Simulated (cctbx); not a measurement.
# Structure factors of NaF: free atoms against the crystal

NaF in the cubic space group Fm3̄m; a = 4.663 Å. Static structure factors of the conventional cell, from a PBE density from GPAW (a 550 eV cutoff and 7 × 7 × 7 k-points), are set against those of free spherical atoms at the same places. The geometry is the one relaxed with PBE.

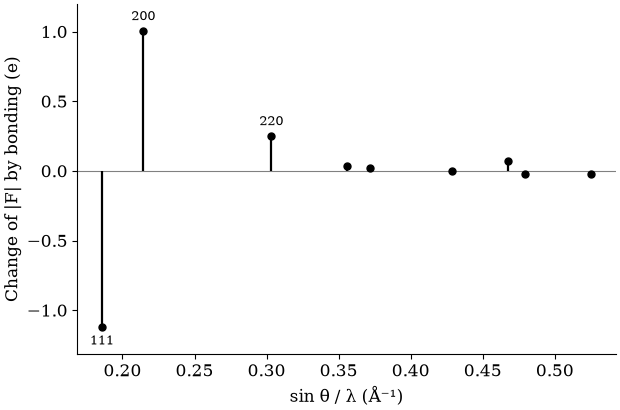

Among the reflections shown the largest change is on 111: |F| goes from 6.40 to 5.28 e, a change of −17.5 %. Past 0.36 Å⁻¹ no reflection shown changes by more than 0.08 e. The outer electrons, which bonding moves, are spread out in space, so they scatter to low angles; the compact cores rule the rest.

```
reflection  d (Å)  free atoms (e)  crystal (e)  change (e)
       111  2.692            6.40         5.28      −1.118
       200  2.331           58.06        59.06       1.001
       220  1.649           47.11        47.36       0.247
       311  1.406            7.10         7.13       0.035
       222  1.346           39.63        39.65       0.023
       400  1.166           34.22        34.22      −0.001
       331  1.070            6.01         6.08       0.073
       420  1.043           30.16        30.14      −0.025
```

Unless a measurement is named, the values are calculated.

Measured cost of this study's runs, whether or not they are used above (NaF), on shared hosts:

| program | run | level | atoms | k-mesh | cutoff | hardware | wall time |
| --- | --- | --- | --- | --- | --- | --- | --- |
| GPAW | SCF and density | PBE | 2 | 7×7×7 | 550 eV | 4 MPI ranks of Arm Neoverse V1 | 4.5 s |
| cctbx | structure factors | – | – | – | – | 1 thread of Arm Neoverse V1 | 0.39 s |

Each time is that of one step. Some steps read the files of earlier runs, which need not all be listed here.
